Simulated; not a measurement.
## Electronic structure of CH₂LiO (SMILES [Li][CH]O) (doublet) in real space

The calculation's input:

```
crystal:
  periodic: [false, false, false]
  atoms:
    - {symbol: Li, position_ang: [-1.658750, 1.108146, -0.080696]}
    - {symbol: C, position_ang: [-0.276318, -0.204816, -0.069022]}
    - {symbol: O, position_ang: [1.091800, -0.269228, 0.118828]}
    - {symbol: H, position_ang: [-0.565810, -1.252316, -0.260511]}
    - {symbol: H, position_ang: [1.409088, 0.618204, 0.291401]}
basis:
  gaussian: {orbitals: def2-TZVPP}
magnetization: {spin_polarized: true, initial_magnetization: 1}
hamiltonian: {xc: pbe0, dispersion: d4}
output: {orbitals: {seedname: orbitals}}
```

Command:

```sh
dft run in.yaml --threads 2 --pin off --events-out ev --progress --plain --max-ram 4352MiB
```

Geometry: PBE0-D4/def2-TZVP.

Computed with UKS PBE0-D4/def2-TZVPP.

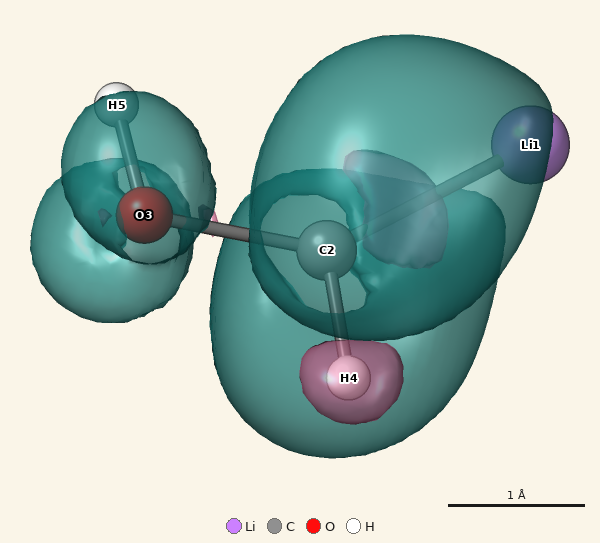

Figure 1. Isosurfaces of the spin density (α minus β) at +0.015 (teal) and −0.015 e/Å³ (pink), seen at a tilt.

Which atoms carry the spin?

The unpaired spin (1 electron) lies mostly on C2 (about 0.6), Li1 (about 0.2) and O3 (about 0.2), in electrons by Hirshfeld's partition.

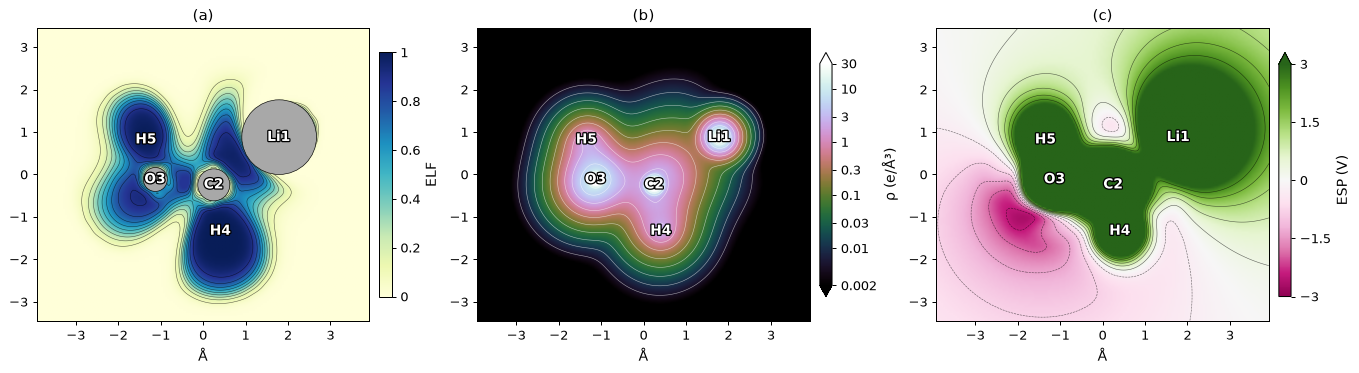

Figure 2. (a) ELF; (b) total electron density; (c) molecular electrostatic potential on the molecular plane. Grey discs cover the atomic cores in the ELF map.

Describe what can be read from this map.

- The plane passes through Li, C, O and H nuclei.
- C–O (1.38 Å): ρ at the midpoint is about 2.2 e/Å³, with its minimum of 1.8 e/Å³ about 0.5 Å from C; the ELF peaks at about 0.85 between the atoms: a shared but strongly polarised pair.
- C–Li (1.91 Å): ρ is about 0.55 e/Å³ halfway; the ELF peaks at about 0.95 in the valence shell of C, 0.8 Å from its nucleus, and is about 0.90 at the midpoint.
- O–H (0.96 Å): ρ is about 3.9 e/Å³ halfway; the ELF climbs to about 1 towards the hydrogen, as it does in any bond to H: an ordinary covalent bond to hydrogen.
- C–H (1.10 Å): ρ is about 2 e/Å³ halfway; the ELF climbs to about 1 towards the hydrogen: an ordinary covalent bond to hydrogen.
- The ELF also peaks beside O3, away from the bonds: non-bonding electrons, paired or unpaired.
- In this plane, outside the dense part of the molecule, the potential is most negative (−2.7 V) near O3.

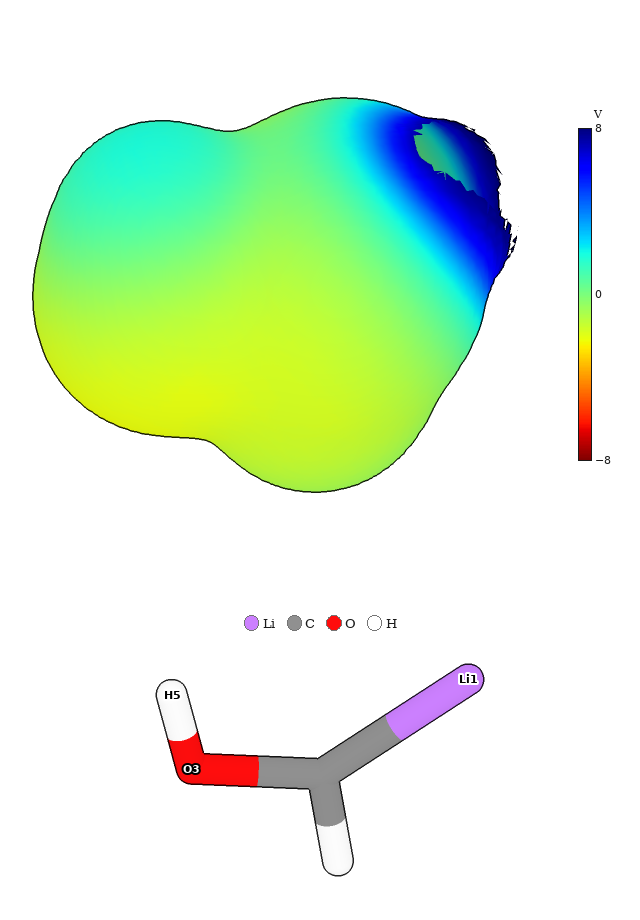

Figure 3. The molecular electrostatic potential painted on the density surface at 0.002 e/bohr³, seen at a tilt; red is negative and blue positive. The bare structure is drawn below in the same view.

Where is the surface potential most negative and most positive?

The most negative region (about −2.2 V) lies over O3, the most positive (about +7.7 V) over Li1. O3 is a likely acceptor of a hydrogen bond.

The PBE0-D4/def2-TZVPP run behind this (5 atoms in its input) needed 1.9 s on 2 threads of Arm Neoverse V1. The host was shared, so the time is rough. The program was a development build.
